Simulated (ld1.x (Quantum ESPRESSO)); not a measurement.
# Pseudopotential generation for I: TM, PBE

Aim: build the potential from the settings below, then test how well it stands in for the atom: other configurations, scattering, ghost states and the plane-wave cutoff that it needs.

Method: ld1.x (Quantum ESPRESSO) 7.5, PBE, scalar-relativistic.

### Step 1. Starting point

Typed settings, in words:

```
element                 : iodine (I, Z = 53)
type                    : norm-conserving Troullier–Martins (Kleinman–Bylander form)
frozen core             : [Kr] 4d10
valence charge          : 7
reference configuration : 5s2 5p5
partial waves           : 5p (bound): rc 1.80 bohr; 5d channel at 0.05 Ry: rc 1.75 bohr; 5s (bound): rc 1.60 bohr
local potential         : the s channel
core correction         : not asked for
```

An earlier all-electron run gives the scale for the radii.

All-electron outer shells of the reference configuration (PBE, scalar-relativistic, ld1.x):

```csv
shell,level (eV),outermost node (bohr),outermost maximum (bohr)
4p,-127.57,0.37,0.72
4d,-50.28,0.35,0.78
5s,-17.41,0.88,1.70
5p,-7.09,0.96,2.02
```

### Step 2. Generating the potential

Input file I.in:

```
 &input
   title='I', zed=53., rel=1, dft='PBE', iswitch=3,
   config='[Kr] 4d10 5s2 5p5 5d-2',
   nld=3, rlderiv=1.95, eminld=-3.0, emaxld=5.0, deld=0.02
 /
 &inputp
   pseudotype=2, tm=.true., lloc=0,
   nlcc=.false.,
   file_pseudopw='I.UPF', file_wfcaegen='ae.wfc', file_wfcncgen='nc.wfc', file_beta='beta', file_chi='chi'
 /
3
5P  2  1   5.00   0.00  1.80  1.80  0.0
5D  3  2  -2.00   0.05  1.75  1.75  0.0
5S  1  0   2.00   0.00  1.60  1.60  0.0
 &test
   configts(1)='5s2 5p5'
 /
```

Launch:

```bash
$ ld1.x < I.in > I.out
```

What the program wrote to I.out (without the banner and most projector matrices):

```text
     Program LD1 v.7.5
     --------------------------- All-electron run ----------------------------

     I
     scalar relativistic calculation

     atomic number is 53.00
     dft =PBE   lsd =0 sic =0 latt =0  beta=0.20 tr2=1.0E-14
     Exchange-correlation= PBE
                           (   1   4   3   4   0   0   0)
     mesh =1247 r(mesh) =  99.95380 a.u. xmin = -7.00 dx = 0.01250
     1 Ry =  13.60569312 eV, c = 137.03599908

     n l     nl                  e(Ry)          e(Ha)          e(eV)
     1 0     1S 1( 2.00)     -2424.3583     -1212.1792    -32985.0753
     2 0     2S 1( 2.00)      -374.5694      -187.2847     -5096.2757
     2 1     2P 1( 6.00)      -336.1798      -168.0899     -4573.9590
     3 0     3S 1( 2.00)       -75.5998       -37.7999     -1028.5883
     3 1     3P 1( 6.00)       -63.1611       -31.5805      -859.3504
     4 0     4S 1( 2.00)       -13.2735        -6.6367      -180.5947
     4 1     4P 1( 6.00)        -9.3762        -4.6881      -127.5694
     3 2     3D 1(10.00)       -44.5378       -22.2689      -605.9680
     4 2     4D 1(10.00)        -3.6954        -1.8477       -50.2791
     5 0     5S 1( 2.00)        -1.2794        -0.6397       -17.4072
     5 1     5P 1( 5.00)        -0.5208        -0.2604        -7.0858

     final scf error:  6.9E-15 reached in  24 iterations

     Etot =  -14232.800439 Ry,   -7116.400219 Ha, -193647.115053 eV

     Ekin =   14939.887313 Ry,    7469.943657 Ha,  203267.522078 eV
     Encl =  -34438.631382 Ry,  -17219.315691 Ha, -468561.450163 eV
     Eh   =    5627.968328 Ry,    2813.984164 Ha,   76572.409982 eV
     Exc  =    -362.024698 Ry,    -181.012349 Ha,   -4925.596949 eV

     normalization and overlap integrals

     s(1S/1S) =  1.000000  <r> =   0.0272  <r2> =    0.0010  r(max) =   0.0175
     s(2S/2S) =  1.000000  <r> =   0.1172  <r2> =    0.0162  r(max) =   0.0995
     s(2P/2P) =  1.000000  <r> =   0.1025  <r2> =    0.0128  r(max) =   0.0794
     s(3S/3S) =  1.000000  <r> =   0.3141  <r2> =    0.1127  r(max) =   0.2843
     s(3P/3P) =  1.000000  <r> =   0.3121  <r2> =    0.1130  r(max) =   0.2807
     s(4S/4S) =  1.000000  <r> =   0.7400  <r2> =    0.6185  r(max) =   0.6820
     s(4P/4P) =  1.000000  <r> =   0.7920  <r2> =    0.7147  r(max) =   0.7169
     s(3D/3D) =  1.000000  <r> =   0.2886  <r2> =    0.0986  r(max) =   0.2327
     s(4D/4D) =  1.000000  <r> =   0.9213  <r2> =    0.9944  r(max) =   0.7825
     s(5S/5S) =  1.000000  <r> =   1.9657  <r2> =    4.3827  r(max) =   1.6984
     s(5P/5P) =  1.000000  <r> =   2.4752  <r2> =    7.0926  r(max) =   2.0233

     ------------------------ End of All-electron run ------------------------

     --------------------- Generating NC pseudopotential ---------------------

      Generating local pot.: lloc=0, matching radius rcloc =   1.6000

      Wfc   5P  rcut= 1.786  Using Troullier-Martins method

      Wfc   5D  rcut= 1.741  Using Troullier-Martins method

     ------------------- End of pseudopotential generation -------------------

     [... the all-electron block is printed once more ...]


     Computing logarithmic derivative in   1.96105
     Computing logarithmic derivative in   1.96105
     Computing the partial wave expansion
       no projector for channel:   0
     R is outside the sphere for l=    1 j= 0.00
     R is outside the sphere for l=    2 j= 0.00

     ---------------------- Testing the pseudopotential ----------------------

     I
     scalar relativistic calculation

     atomic number is 53.00   valence charge is  7.00
     dft =PBE   lsd =0 sic =0 latt =0  beta=0.20 tr2=1.0E-14
     mesh =1247 r(mesh) =  99.95380 xmin = -7.00 dx = 0.01250

     n l     nl             e AE (Ry)        e PS (Ry)    De AE-PS (Ry)
     1 0     5S   1( 2.00)       -1.27940       -1.27941        0.00001
     2 1     5P   1( 5.00)       -0.52079       -0.52079       -0.00000

     eps = 7.1E-15  iter = 12

     Etot =  -14232.800439 Ry,   -7116.400219 Ha, -193647.115053 eV
     Etotps =   -22.860671 Ry,     -11.430335 Ha,    -311.035271 eV

     Ekin =       6.226018 Ry,       3.113009 Ha,      84.709288 eV
     Encl =     -44.182599 Ry,     -22.091300 Ha,    -601.134888 eV
     Ehrt =      18.973837 Ry,       9.486918 Ha,     258.152198 eV
     Ecxc =      -4.346202 Ry,      -2.173101 Ha,     -59.133097 eV
     Epseu=       0.468277 Ry,       0.234138 Ha,       6.371228 eV

     ---------------------- End of pseudopotential test ----------------------
```

It took 1.4 s on 1 thread of Neoverse-V1, shared host. This counts the later configuration tests of the new file too.

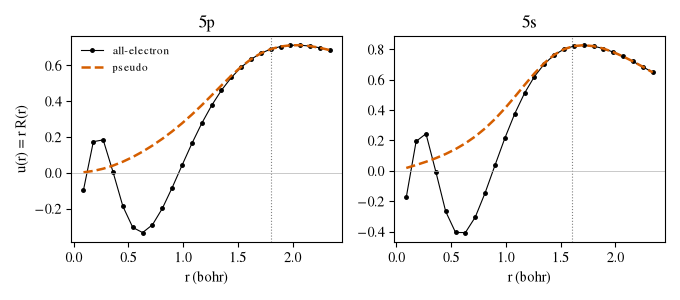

Bound waves of the atom and their pseudo partners (5p, 5s), with the matching radii dotted. The curves join 26 sampled radii, too few to resolve the innermost nodes.

### Step 3. Configuration tests

Input file I.test.in:

```
 &input
   title='I', zed=53., rel=1, dft='PBE', iswitch=2,
   config='[Kr] 4d10 5s2 5p5 5d-2'
 /
 &test
   file_pseudo='I.UPF', nconf=8,
   configts(1)='5s2 5p5',
   configts(2)='5s2 5p4',
   configts(3)='5s2 5p3',
   configts(4)='5s2 5p2',
   configts(5)='5s2 5p4.5',
   configts(6)='5s2 5p5.3',
   configts(7)='5s1 5p6',
   configts(8)='5s1 5p5'
 /
```

Launch:

```bash
$ ld1.x < I.test.in > I.test.out
```

I.test.out, the pseudopotential blocks:

```text
     ---------------------- Testing the pseudopotential ----------------------

     I
     scalar relativistic calculation

     atomic number is 53.00   valence charge is  7.00
     dft =PBE   lsd =0 sic =0 latt =0  beta=0.20 tr2=1.0E-14
     mesh =1247 r(mesh) =  99.95380 xmin = -7.00 dx = 0.01250

     n l     nl             e AE (Ry)        e PS (Ry)    De AE-PS (Ry)
     1 0     5S   1( 2.00)       -1.27940       -1.27941        0.00001
     2 1     5P   1( 5.00)       -0.52079       -0.52079       -0.00000

     eps = 6.7E-15  iter = 12

     Etot =  -14232.800439 Ry,   -7116.400219 Ha, -193647.115053 eV
     Etotps =   -22.860671 Ry,     -11.430335 Ha,    -311.035271 eV

     Ekin =       6.226018 Ry,       3.113009 Ha,      84.709288 eV
     Encl =     -44.182599 Ry,     -22.091300 Ha,    -601.134888 eV
     Ehrt =      18.973837 Ry,       9.486918 Ha,     258.152198 eV
     Ecxc =      -4.346202 Ry,      -2.173101 Ha,     -59.133097 eV
     Epseu=       0.468277 Ry,       0.234138 Ha,       6.371228 eV

     ---------------------- End of pseudopotential test ----------------------

     ---------------------- Testing the pseudopotential ----------------------

     I
     [...]
     n l     nl             e AE (Ry)        e PS (Ry)    De AE-PS (Ry)
     1 0     5S   1( 2.00)       -1.92933       -1.92939        0.00006
     2 1     5P   1( 4.00)       -1.12812       -1.12844        0.00032

     eps = 3.2E-15  iter = 15

     Etot =  -14231.982320 Ry,   -7115.991160 Ha, -193635.983973 eV
     Etotps =   -22.042203 Ry,     -11.021101 Ha,    -299.899445 eV
     dEtot_ae =       0.818119 Ry
     dEtot_ps =       0.818468 Ry,   Delta E=      -0.000349 Ry

     [...]
     ---------------------- End of pseudopotential test ----------------------

     ---------------------- Testing the pseudopotential ----------------------

     I
     [...]
     n l     nl             e AE (Ry)        e PS (Ry)    De AE-PS (Ry)
     1 0     5S   1( 2.00)       -2.64620       -2.64661        0.00041
     2 1     5P   1( 3.00)       -1.79929       -1.80044        0.00114

     eps = 3.6E-15  iter = 13

     Etot =  -14230.523651 Ry,   -7115.261826 Ha, -193616.137782 eV
     Etotps =   -20.582442 Ry,     -10.291221 Ha,    -280.038392 eV
     dEtot_ae =       2.276787 Ry
     dEtot_ps =       2.278229 Ry,   Delta E=      -0.001441 Ry

     [...]
     ---------------------- End of pseudopotential test ----------------------

     ---------------------- Testing the pseudopotential ----------------------

     I
     [...]
     n l     nl             e AE (Ry)        e PS (Ry)    De AE-PS (Ry)
     1 0     5S   1( 2.00)       -3.41498       -3.41570        0.00072
     2 1     5P   1( 2.00)       -2.52054       -2.52266        0.00212

     eps = 3.0E-15  iter = 16

     Etot =  -14228.368071 Ry,   -7114.184035 Ha, -193586.809613 eV
     Etotps =   -18.424602 Ry,      -9.212301 Ha,    -250.679475 eV
     dEtot_ae =       4.432368 Ry
     dEtot_ps =       4.436069 Ry,   Delta E=      -0.003701 Ry

     [...]
     ---------------------- End of pseudopotential test ----------------------

     ---------------------- Testing the pseudopotential ----------------------

     I
     [...]
     n l     nl             e AE (Ry)        e PS (Ry)    De AE-PS (Ry)
     1 0     5S   1( 2.00)       -1.59469       -1.59468       -0.00001
     2 1     5P   1( 4.50)       -0.81530       -0.81540        0.00010

     eps = 7.1E-15  iter = 16

     Etot =  -14232.467336 Ry,   -7116.233668 Ha, -193642.582957 eV
     Etotps =   -22.527455 Ry,     -11.263727 Ha,    -306.501639 eV
     dEtot_ae =       0.333103 Ry
     dEtot_ps =       0.333216 Ry,   Delta E=      -0.000113 Ry

     [...]
     ---------------------- End of pseudopotential test ----------------------

     ---------------------- Testing the pseudopotential ----------------------

     I
     [...]
     n l     nl             e AE (Ry)        e PS (Ry)    De AE-PS (Ry)
     1 0     5S   1( 2.00)       -1.10122       -1.10126        0.00004
     2 1     5P   1( 5.30)       -0.35438       -0.35436       -0.00002

     eps = 7.3E-15  iter = 12

     Etot =  -14232.931472 Ry,   -7116.465736 Ha, -193648.897846 eV
     Etotps =   -22.991733 Ry,     -11.495866 Ha,    -312.818463 eV
     dEtot_ae =      -0.131033 Ry
     dEtot_ps =      -0.131062 Ry,   Delta E=       0.000029 Ry

     [...]
     ---------------------- End of pseudopotential test ----------------------

     ---------------------- Testing the pseudopotential ----------------------

     I
     [...]
     n l     nl             e AE (Ry)        e PS (Ry)    De AE-PS (Ry)
     1 0     5S   1( 1.00)       -1.33222       -1.33156       -0.00066
     2 1     5P   1( 6.00)       -0.55997       -0.55970       -0.00027

     eps = 8.3E-15  iter = 21

     Etot =  -14232.034993 Ry,   -7116.017496 Ha, -193636.700626 eV
     Etotps =   -22.095351 Ry,     -11.047676 Ha,    -300.622568 eV
     dEtot_ae =       0.765446 Ry
     dEtot_ps =       0.765320 Ry,   Delta E=       0.000127 Ry

     [...]
     ---------------------- End of pseudopotential test ----------------------

     ---------------------- Testing the pseudopotential ----------------------

     I
     [...]
     n l     nl             e AE (Ry)        e PS (Ry)    De AE-PS (Ry)
     1 0     5S   1( 1.00)       -1.98438       -1.98334       -0.00103
     2 1     5P   1( 5.00)       -1.17158       -1.17140       -0.00018

     eps = 7.5E-15  iter = 20

     Etot =  -14231.175313 Ry,   -7115.587657 Ha, -193625.004094 eV
     Etotps =   -21.235707 Ry,     -10.617853 Ha,    -288.926511 eV
     dEtot_ae =       1.625126 Ry
     dEtot_ps =       1.624964 Ry,   Delta E=       0.000162 Ry

     [...]
     ---------------------- End of pseudopotential test ----------------------
```

Excitation and ionisation energies from 5s2 5p5, with the error of the potential.

```tsv
valence configuration	charge	ΔE all-electron (eV)	error AE − PS (meV)
5s2 5p4	+1	11.131	-4.7
5s2 5p3	+2	30.977	-20
5s2 5p2	+3	60.305	-50
5s2 5p4.5	+0.5	4.532	-1.5
5s2 5p5.3	-0.3	-1.783	+0.4
5s1 5p6	0	10.414	+1.7
5s1 5p5	+1	22.111	+2.2
```

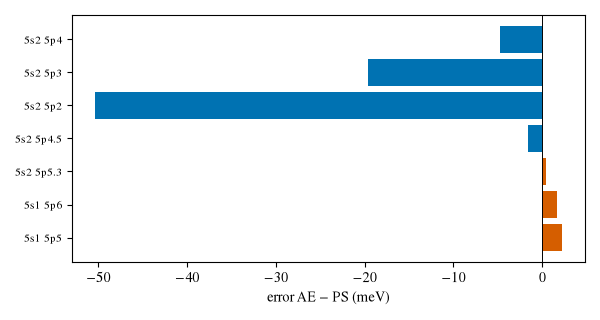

Error of the potential in each test configuration.

### Step 4. Does it scatter like the atom?

Taken from the files of the generation run. The phase is arctan(r·u′/u) with u = r·R, unwrapped, with energies in Ry. A pole is an energy at which the radial function vanishes at the test radius. The pseudo phase is shifted by a multiple of π to meet the all-electron one at the reference energy. Levels narrower than the energy grid can be missing from the poles. The last column is the largest difference on the grid between −1 and +1 Ry.

| channel | radius (bohr) | reference (Ry) | poles AE | poles PS | window around the reference with phases within 0.05 rad (Ry) | largest difference near zero (rad) |
| --- | --- | --- | --- | --- | --- | --- |
| s | 1.96 | -1.28 | 2.27 | 2.01 | below 4.0 | 0.009 |
| p | 1.96 | -0.52 | 4.30 | 3.91 | the whole range | 0.010 |
| d | 1.96 | 0.05 | none | none | -2.7 to 1.4 | 0.008 |

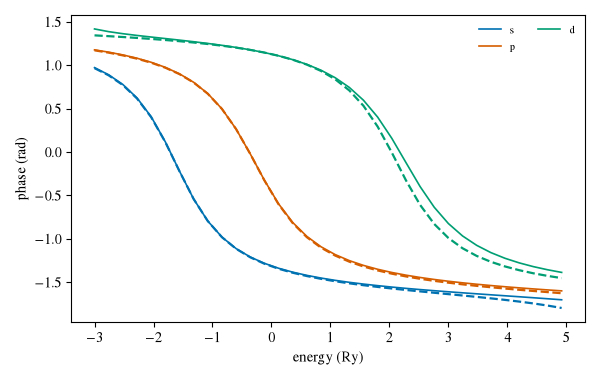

All-electron (solid) and pseudo (dashed) phases against energy.

### Step 5. Plane-wave convergence, by spherical Bessel functions

This step uses the generator's waves and projectors in a separate script. Basis: spherical Bessel functions vanishing at 20 bohr, q² up to the cutoff; potential fixed at the reference.

All-electron valence levels (Ry): 5p -0.5208, 5s -1.2794. The lowest levels of each channel (Ry) by cutoff; the last column sums, over occupied levels, occupation times the distance from the level at 400 Ry. A positive value at high cutoff is not a bound level.

```csv
cutoff (Ry),p #1,d #1,s #1,f #1,Σ f·Δε (mRy)
8,-0.5000,0.0511,-1.2051,0.1154,252.7
15,-0.5173,0.0503,-1.2627,0.1154,50.7
25,-0.5185,0.0434,-1.2696,0.1154,31.0
35,-0.5203,0.0128,-1.2778,0.1154,5.6
45,-0.5205,-0.1910,-1.2783,0.1154,3.6
60,-0.5207,-2.0971,-1.2790,0.1154,1.3
70,-0.5208,-3.5254,-1.2793,0.1154,0.4
90,-0.5208,-5.4427,-1.2793,0.1154,0.3
400,-0.5208,-6.4382,-1.2794,0.1154,0.0
```

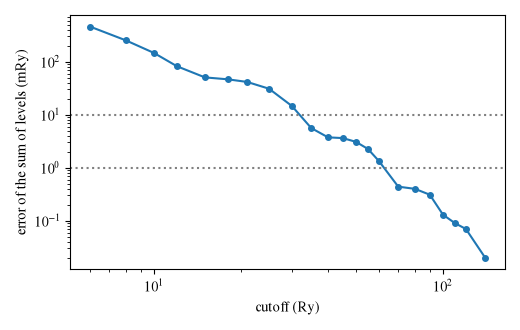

Occupation-weighted error of the valence levels against the cutoff; the dotted lines mark 10 and 1 mRy.

The sum stays within 10 mRy from 35 Ry and within 1 mRy from 70 Ry. The sum leaves out empty levels, which can need more. Ghost test: ghost state, bound below the all-electron valence or empty levels of the same l: d at -87.6 eV.

### Step 6. Results

| quantity | value |
| --- | --- |
| cutoffs for 10 and 1 mRy, occupied levels | 35 Ry and 70 Ry |
| bound ghosts | d at -87.60 eV |
| largest test error (AE − PS) | -50 meV, for 5s2 5p2 |
| largest phase difference near zero energy, channels read | 0.010 rad |

In words: A bound ghost (d) makes it unfit for use: electrons can fall into a state that the atom doesn't have. The worst unpolarised test, 5s2 5p2, is off by 50 meV on 60.3 eV; by total energies transferability rates as fair. That test lies far up in energy; among those under 40 eV, nearer to bonding, the largest error is 20 meV. The potential is soft on the atom at that tolerance: the looser tolerance needs 35 Ry. The slowest occupied level is 5s: taken alone it needs 50 Ry to come within 1 mRy, against 35 Ry for 5p. Near zero energy the phases of the channels with partial waves agree within 0.010 rad. These are tests on the free atom; a crystal test is still owed.
